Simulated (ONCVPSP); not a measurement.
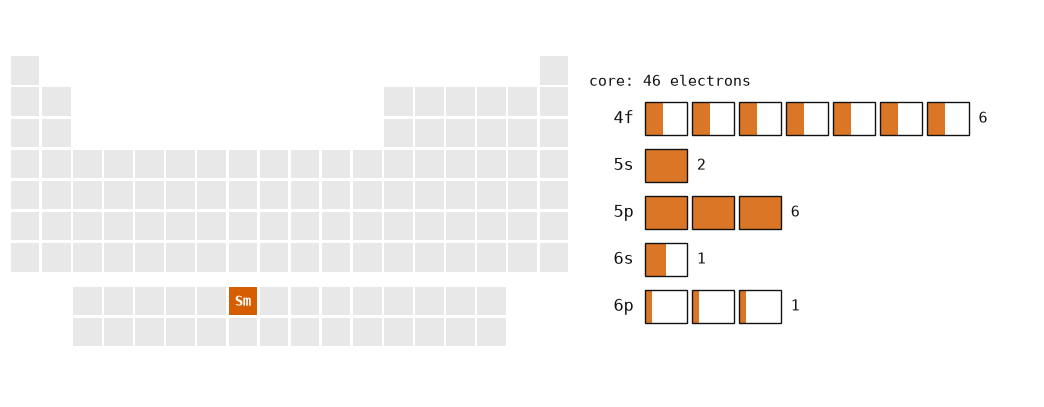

Left, the place of samarium in the periodic table; right, the valence shells of the reference configuration: a box for each of the 2l + 1 orbitals, shaded by the share of the shell that is filled, with the electron count at the right.

Pseudopotential generation for Sm

- system: samarium (Sm, Z = 62), core [Kr] 4d10, reference valence 4f6 5s2 5p6 6s1 6p1, valence charge 16.
- method: ONCV potential, PBE, scalar-relativistic, made with ONCVPSP 4.0.1

## Input
```
# ATOM AND REFERENCE CONFIGURATION
# atsym  z   nc   nv     iexc    psfile
  Sm 62.00    9    5        4      upf
#
#   n    l    f
    1    0    2.00
    2    0    2.00
    2    1    6.00
    3    0    2.00
    3    1    6.00
    3    2   10.00
    4    0    2.00
    4    1    6.00
    4    2   10.00
    4    3    6.00
    5    0    2.00
    5    1    6.00
    6    0    1.00
    6    1    1.00
#
# PSEUDOPOTENTIAL AND OPTIMIZATION
# lmax
    3
#
#   l,   rc,      ep,       ncon, nbas, qcut
    0    2.30    0.00    4    8    4.20
    1    3.30    0.00    4    8    3.80
    2    3.45    0.25    4    7    2.40
    3    1.65    0.00    4    8   11.00
#
# LOCAL POTENTIAL
# lloc, lpopt,  rc(5),   dvloc0
    4    5    1.35    0.00
#
# VANDERBILT-KLEINMAN-BYLANDER PROJECTORs
# l, nproj, debl
    0    2    0.70
    1    2    1.90
    2    3    3.00
    3    1    3.40
#
# MODEL CORE CHARGE
# icmod, fcfact, rcfact
    0    0.00    0.00
#
# LOG DERIVATIVE ANALYSIS
# epsh1, epsh2, depsh
   -3.00    5.00    0.02
#
# OUTPUT GRID
# rlmax, drl
    6.00    0.01
#
# TEST CONFIGURATIONS
# ncnf
    4
# nvcnf
#   n    l    f
    5
    4    3    6.00
    5    0    2.00
    5    1    6.00
    6    0    2.00
    6    1    0.00
#
    5
    4    3    6.00
    5    0    2.00
    5    1    6.00
    6    0    1.00
    6    1    0.00
#
    5
    4    3    6.00
    5    0    2.00
    5    1    6.00
    6    0    0.00
    6    1    0.00
#
    6
    4    3    5.00
    5    0    2.00
    5    1    6.00
    6    0    2.00
    6    1    0.00
    5    2    1.00
#
```

Hardware: 1 CPU thread, shared host.

Command:
```bash
oncvpsp.x < Sm.dat > Sm.out
```

## Output (extracts)
```
ONCVPSP  (Optimized Norm-Conservinng Vanderbilt PSeudopotential)
scalar-relativistic version 4.0.1

#   n    l    f        energy (Ha)
    1    0    2.00    -1.7155145E+03
    2    0    2.00    -2.8036887E+02
    2    1    6.00    -2.5008827E+02
    3    0    2.00    -6.1463279E+01
    3    1    6.00    -5.1998880E+01
    3    2   10.00    -3.9192775E+01
    4    0    2.00    -1.2250085E+01
    4    1    6.00    -9.1406082E+00
    4    2   10.00    -4.7797307E+00
    4    3    6.00    -1.3750952E-01
    5    0    2.00    -1.6386215E+00
    5    1    6.00    -9.0168211E-01
    6    0    1.00    -1.5773145E-01
    6    1    1.00    -6.5576420E-02

Reference configufation results
  iterations    36
  all-electron total energy (Ha)   -1.04271230D+04

Begin loop to  construct optimized pseudo wave functions
and semi-local pseudopoentials for all angular momenta

Calculating optimized projector #   1

 for l=   0

    Fraction of norm inside rc  0.954528
    Optimizing pswf for qcut=   4.20 a_B^-1,  ecut=   8.82 Ha
    Residual kinetic energy error=  1.44D-04 Ha

    Energy error per electron        Cutoff
         Ha          eV             Ha
         0.01000     0.27211        2.78
         0.00100     0.02721        6.87
         0.00010     0.00272       10.70
         0.00001     0.00027       32.66

Calculating optimized projector #   2

 for l=   0

    Fraction of norm inside rc  0.062585
    Optimizing pswf for qcut=   4.20 a_B^-1,  ecut=   8.82 Ha
    Residual kinetic energy error=  1.29D-04 Ha

    Energy error per electron        Cutoff
         Ha          eV             Ha
         0.01000     0.27211        2.19
         0.00100     0.02721        6.50
         0.00010     0.00272        9.44
         0.00001     0.00027       33.10

Calculating optimized projector #   1

 for l=   1

    Fraction of norm inside rc  0.986775
    Optimizing pswf for qcut=   3.80 a_B^-1,  ecut=   7.22 Ha
    Residual kinetic energy error=  9.10D-06 Ha

    Energy error per electron        Cutoff
         Ha          eV             Ha
         0.01000     0.27211        4.23
         0.00100     0.02721        5.33
         0.00010     0.00272        6.48
         0.00001     0.00027        7.75

Calculating optimized projector #   2

 for l=   1

    Fraction of norm inside rc  0.084751
    Optimizing pswf for qcut=   3.80 a_B^-1,  ecut=   7.22 Ha
    Residual kinetic energy error=  1.93D-06 Ha

    Energy error per electron        Cutoff
         Ha          eV             Ha
         0.01000     0.27211        2.94
         0.00100     0.02721        4.52
         0.00010     0.00272        5.66
         0.00001     0.00027        6.79

WARNING wellstate: localized bound state found for n= 5 l= 2
WARNING this state with energy -0.09719708
WARNING will be used for the first projector

   Wellstate for l =  2  n =  9
     eigenvalue =   2.9028
     asymptotic potential =   3.4028
     half-point radius =  5.9437

   Wellstate for l =  2  n = 11
     eigenvalue =   5.9028
     asymptotic potential =   6.4028
     half-point radius =  5.7202

Calculating optimized projector #   1

 for l=   2

    Fraction of norm inside rc  0.667489
    Optimizing pswf for qcut=   2.40 a_B^-1,  ecut=   2.87 Ha
    Residual kinetic energy error=  2.53D-02 Ha

    Energy error per electron        Cutoff
         Ha          eV             Ha
         0.01000     0.27211        4.04
         0.00100     0.02721       12.58
         0.00010     0.00272       14.95
         0.00001     0.00027       19.89

Calculating optimized projector #   2

 for l=   2

    Fraction of norm inside rc  0.182905
    Optimizing pswf for qcut=   2.40 a_B^-1,  ecut=   2.87 Ha
    Residual kinetic energy error=  5.71D-01 Ha

    Energy error per electron        Cutoff
         Ha          eV             Ha
         0.01000     0.27211       19.31
         0.00100     0.02721       24.73
         0.00010     0.00272       35.09
         0.00001     0.00027       58.07

Calculating optimized projector #   3

 for l=   2

    Fraction of norm inside rc  0.142732
    Optimizing pswf for qcut=   2.40 a_B^-1,  ecut=   2.87 Ha
    Residual kinetic energy error=  1.73D+00 Ha

    Energy error per electron        Cutoff
         Ha          eV             Ha
         0.01000     0.27211        9.60
         0.00100     0.02721       22.28
         0.00010     0.00272       26.23
         0.00001     0.00027       34.45

Calculating optimized projector #   1

 for l=   3

    Fraction of norm inside rc  0.875811
    Optimizing pswf for qcut=  10.99 a_B^-1,  ecut=  60.43 Ha
    Residual kinetic energy error=  1.74D-05 Ha

    Energy error per electron        Cutoff
         Ha          eV             Ha
         0.01000     0.27211       42.96
         0.00100     0.02721       49.09
         0.00010     0.00272       53.98
         0.00001     0.00027      133.36

Construct Vanderbilt / Kleinmman-Bylander projectors

B matrix Hermiticity error, ll=   0
   1   2    1.0870E-04

  Orthonormal projector coefficients  8.2764E+00  1.1905E+00

B matrix Hermiticity error, ll=   1
   1   2    3.4938E-05

  Orthonormal projector coefficients  3.6369E+00 -2.6393E+00

B matrix Hermiticity error, ll=   2
   1   2   -9.1961E-05
   1   3   -2.3603E-04
   2   3   -1.3190E-04

  Orthonormal projector coefficients  6.2016E+00 -4.9675E+00  4.0063E+00

Pseudoatom total energy  -78.609052

Diagnostic tests using Vanderbilt-Kleinman-Bylander pseudopotentials
  1 or more projectors used as specified by nproj input data

   l    rcore       rmatch      e in        delta e   norm test  slope test

   0   2.3032327   2.3731639  -1.6386215   0.0000006   1.0001085   1.0001021
   0   2.3032327   2.3731639  -0.1577315   0.0000011   1.0000244   1.0000210

   1   3.3175284   3.4182558  -0.9016821   0.0000105   0.9995779   0.9995800
   1   3.3175284   3.4182558  -0.0655764   0.0000004   1.0000175   1.0000122

   2   3.4593979   3.5644327  -0.0971971  -0.0000005   0.9995013   0.9994963
run_diag: lschvkbbe ERROR   2   5   2  60  2.90280292E+00  3.24308321E+00
   2   3.4593979   3.5644327   2.9028029   0.3402803   0.5995423   0.5770279
   2   3.4593979   3.5644327   5.9028029   0.0002821   1.1367892   1.1367892

   3   1.6574823   1.7078070  -0.1375095   0.0000009   1.0000057   1.0000025

 Testing for bound ghosts
   n   l    E NL Schr. Eq   E Basis Diag.   E Cutoff

   1   0       -1.638621       -1.638620     49.88
   2   0       -0.157730       -0.131513     49.88

       1                       -1.127348     27.78  WARNING - GHOST(-)
   2   1       -0.901672       -0.901669     27.78
   3   1       -0.065576       -0.055609     27.78

   3   2       -0.097198       -0.096665     28.78

   4   3       -0.137509       -0.136403    107.96

 Testing for highly-localized positive-energy ghosts
       l    <radius>/rc     E Basis Diag.   E Cutoff

       0        0.240663        0.783079     49.88  WARNING - GHOST(+)

       2        0.306264        5.897280     28.78  WARNING - GHOST(+)

       2        0.832948       14.409476     28.78  WARNING - GHOST(+)

Test configuration 0

   n   l     f        eae           eps        diff
   1   0  2.0000-1715.51453230
   2   0  2.0000 -280.36886946
   2   1  6.0000 -250.08827146
   3   0  2.0000  -61.46327919
   3   1  6.0000  -51.99887990
   3   2 10.0000  -39.19277459
   4   0  2.0000  -12.25008477
   4   1  6.0000   -9.14060819
   4   2 10.0000   -4.77973073
   4   3  6.0000   -0.13750952   -0.13750861    9.10D-07
   5   0  2.0000   -1.63862154   -1.63862089    6.46D-07
   5   1  6.0000   -0.90168211   -0.90167163    1.05D-05
   6   0  1.0000   -0.15773145   -0.15773036    1.09D-06
   6   1  1.0000   -0.06557642   -0.06557602    4.04D-07

    Total energies and differences
      AE_ref= -1.04271230D+04  AE_tst= -1.04271230D+04  dif=  0.00D+00
      PS_ref= -7.86090521D+01  PS_tst= -7.86090521D+01  dif= -2.19D-12
      PSP excitation error=  2.19D-12

Test configuration 1

   n   l     f        eae           eps        diff
   1   0  2.0000-1715.46762353
   2   0  2.0000 -280.32244389
   2   1  6.0000 -250.04180156
   3   0  2.0000  -61.41751863
   3   1  6.0000  -51.95310750
   3   2 10.0000  -39.14693041
   4   0  2.0000  -12.20393379
   4   1  6.0000   -9.09434452
   4   2 10.0000   -4.73328547
   4   3  6.0000   -0.09079766   -0.09211686   -1.32D-03
   5   0  2.0000   -1.59012970   -1.59137741   -1.25D-03
   5   1  6.0000   -0.85372802   -0.85383188   -1.04D-04
   6   0  2.0000   -0.13165857   -0.13158351    7.51D-05

    Total energies and differences
      AE_ref= -1.04271230D+04  AE_tst= -1.04272129D+04  dif= -9.00D-02
      PS_ref= -7.86090521D+01  PS_tst= -7.86987407D+01  dif= -8.97D-02
      PSP excitation error= -2.75D-04

Test configuration 2

   n   l     f        eae           eps        diff
   1   0  2.0000-1715.69265027
   2   0  2.0000 -280.54641740
   2   1  6.0000 -250.26591264
   3   0  2.0000  -61.64014715
   3   1  6.0000  -52.17576397
   3   2 10.0000  -39.36971079
   4   0  2.0000  -12.42706189
   4   1  6.0000   -9.31766422
   4   2 10.0000   -4.95690466
   4   3  6.0000   -0.31476968   -0.31451873    2.51D-04
   5   0  2.0000   -1.81649468   -1.81617921    3.15D-04
   5   1  6.0000   -1.07952524   -1.07953266   -7.43D-06
   6   0  1.0000   -0.30941415   -0.30944172   -2.76D-05

    Total energies and differences
      AE_ref= -1.04271230D+04  AE_tst= -1.04269940D+04  dif=  1.29D-01
      PS_ref= -7.86090521D+01  PS_tst= -7.84801692D+01  dif=  1.29D-01
      PSP excitation error=  1.17D-04

Test configuration 3

   n   l     f        eae           eps        diff
   1   0  2.0000-1715.95786761
   2   0  2.0000 -280.80988781
   2   1  6.0000 -250.52957424
   3   0  2.0000  -61.90160557
   3   1  6.0000  -52.43726111
   3   2 10.0000  -39.63139218
   4   0  2.0000  -12.68914966
   4   1  6.0000   -9.58000331
   4   2 10.0000   -5.21961853
   4   3  6.0000   -0.57733945   -0.57062673    6.71D-03
   5   0  2.0000   -2.08170370   -2.07737407    4.33D-03
   5   1  6.0000   -1.34253373   -1.34224059    2.93D-04

    Total energies and differences
      AE_ref= -1.04271230D+04  AE_tst= -1.04265864D+04  dif=  5.37D-01
      PS_ref= -7.86090521D+01  PS_tst= -7.80721835D+01  dif=  5.37D-01
      PSP excitation error= -3.18D-04

Test configuration 4

   n   l     f        eae           eps        diff
   1   0  2.0000-1715.69330056
   2   0  2.0000 -280.56758622
   2   1  6.0000 -250.28385115
   3   0  2.0000  -61.69398661
   3   1  6.0000  -52.22892103
   3   2 10.0000  -39.41974376
   4   0  2.0000  -12.46439846
   4   1  6.0000   -9.34895176
   4   2 10.0000   -4.97762645
   4   3  5.0000   -0.29255221   -0.32375281   -3.12D-02
   5   0  2.0000   -1.71680956   -1.77210576   -5.53D-02
   5   1  6.0000   -0.95536575   -0.96997135   -1.46D-02
   6   0  2.0000   -0.14681279   -0.15072919   -3.92D-03
   5   2  1.0000   -0.10073135   -0.09187488    8.86D-03

    Total energies and differences
      AE_ref= -1.04271230D+04  AE_tst= -1.04271040D+04  dif=  1.89D-02
      PS_ref= -7.86090521D+01  PS_tst= -7.85672360D+01  dif=  4.18D-02
      PSP excitation error= -2.29D-02
```

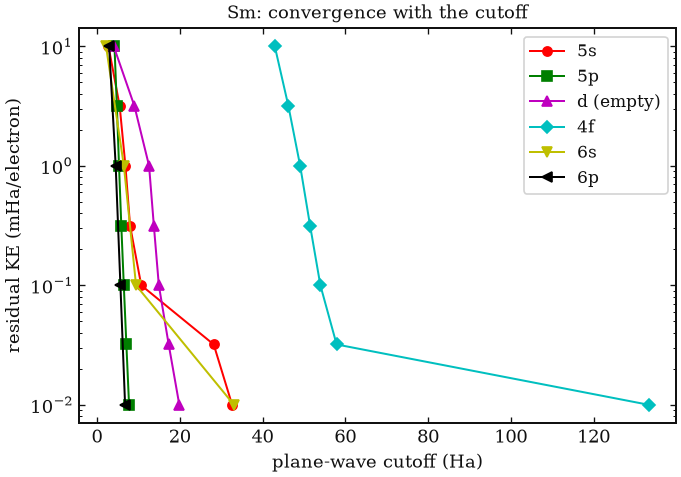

Residual kinetic energy of the pseudo-waves (the first of each channel, and further valence shells) beyond the plane-wave cutoff, as the generator prints it.

- Cutoffs for 1 mHa per electron: 4f: 49 Ha; d (empty): 13 Ha; 5s: 6.9 Ha; 6s: 6.5 Ha; 5p: 5.3 Ha; 6p: 4.5 Ha.
- Cutoffs for the occupied states: 49 Ha for 1 mHa and 54 Ha for 0.1 mHa per electron. The first is set by 4f.
- Hardest wave at 1 mHa per electron: 4f, with rc = 1.65 bohr and qcut = 11 1/bohr. The optimisation minimises, but can't always remove, the kinetic energy above qcut²/2 = 60.5 Ha, and a larger rc would as a rule soften the wave at some cost in transferability. The potential isn't sound: its ghost test gives GHOST(-) flagged for p at -30.7 eV; GHOST(+) flagged for s at 21.3 eV, d at 160.5 eV (flags above 300 eV left out).

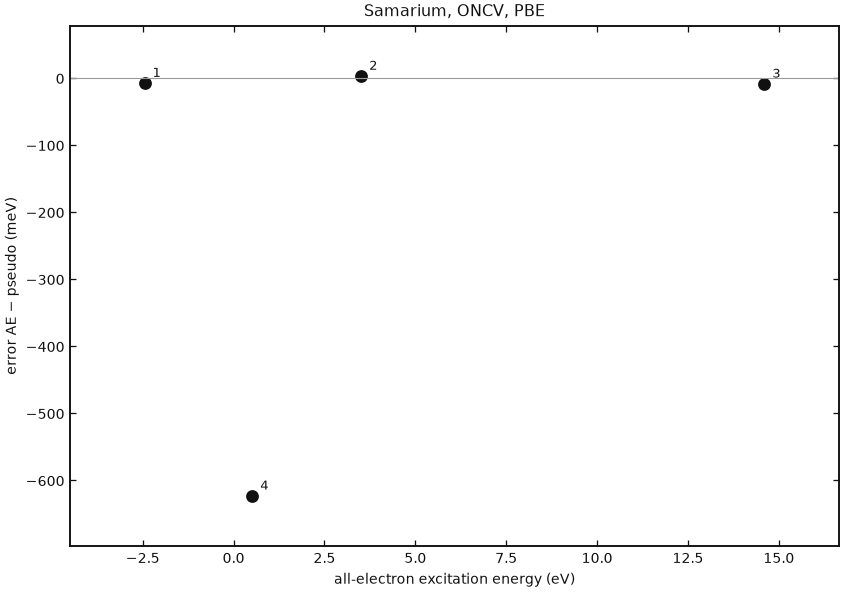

Errors, all-electron minus pseudo, of the energies of valence configurations relative to the unpolarised reference 4f6 5s2 5p6 6s1 6p1. Points: 1 = 4f6 5s2 5p6 6s2 6p0; 2 = 4f6 5s2 5p6 6s1 6p0; 3 = 4f6 5s2 5p6 6s0 6p0; 4 = 4f5 5s2 5p6 5d1 6s2 6p0.

- Worst configuration: 4f5 5s2 5p6 5d1 6s2 6p0 (neutral): the error is -623 meV on an all-electron energy of +0.51 eV relative to the reference, or 1.2e+02 %.
- Configurations within 10 meV and within 50 meV: 3 and 3 of 4.
- Errors in meV: 4f6 5s2 5p6 6s2 6p0: -7.5; 4f6 5s2 5p6 6s1 6p0: +3.2; 4f6 5s2 5p6 6s0 6p0: -8.7; 4f5 5s2 5p6 5d1 6s2 6p0: -623.

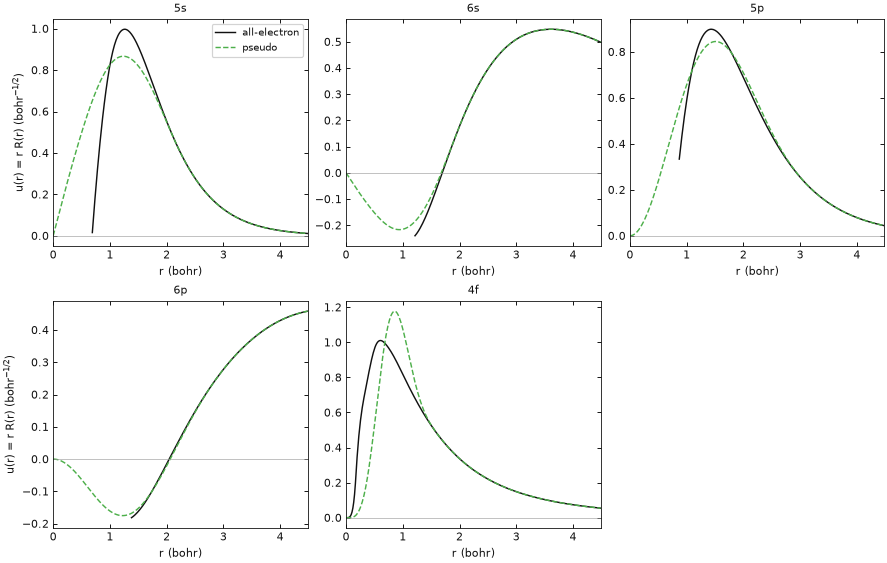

Pseudo-waves (dashed) against the all-electron radial functions (solid). The innermost oscillations of some all-electron curves aren't drawn. Reference configuration 4f6 5s2 5p6 6s1 6p1.

- Matching radii: 5s at 2.30 bohr; 6s at 2.30 bohr; 5p at 3.30 bohr; 6p at 3.30 bohr; 4f at 1.65 bohr. The curves merge smoothly, so the plot gives these only roughly.
- Nodes of the pseudo-waves: 5s has no node; 6s has a node at about 1.7 bohr; 5p has no node; 6p has a node at about 2.1 bohr; 4f has no node. A node in 6s and 6p is expected, since a lower shell of the same l is also in the valence and the two must stay orthogonal.
- Cutoffs needed: 49 Ha (loose) and 54 Ha (tight), as the cutoffs at which the residual kinetic energy of the hardest occupied pseudo-wave falls to 1 and 0.1 mHa per electron.

## Results in brief

- outcome: generated, with a ghost state
- cutoffs needed: 49 Ha and 54 Ha (the cutoffs at which the residual kinetic energy of the hardest occupied pseudo-wave falls to 1 and 0.1 mHa per electron)
- ghost test: GHOST(-) flagged for p at -30.7 eV; GHOST(+) flagged for s at 21.3 eV, d at 160.5 eV (flags above 300 eV left out)
- largest excitation error: -623 meV (all-electron minus pseudo) for 4f5 5s2 5p6 5d1 6s2 6p0, out of 4 test configurations
- clearest signs, in the scattering phases, of states that the all-electron atom lacks: s near 0.8 Ha
- range over which the phases arctan(r R′/R) at the test radius agree within 0.05 rad (a looser test near the poles than one of phase shifts): s: up to about 0.5 Ha; d: between about -0.2 and 0.1 Ha; f: up to about 0.8 Ha; p: not judged, the stored energies step over a narrow level
- wall time: 6.8 s

## Notes

The potential has a bound ghost state, so it can't be used as it stands. An excitation error of 623 meV in its own tests makes this a poorly transferable potential. Warnings of the program, in the generation or the tests: wellstate: localized bound state found for n= 5 l= 2.
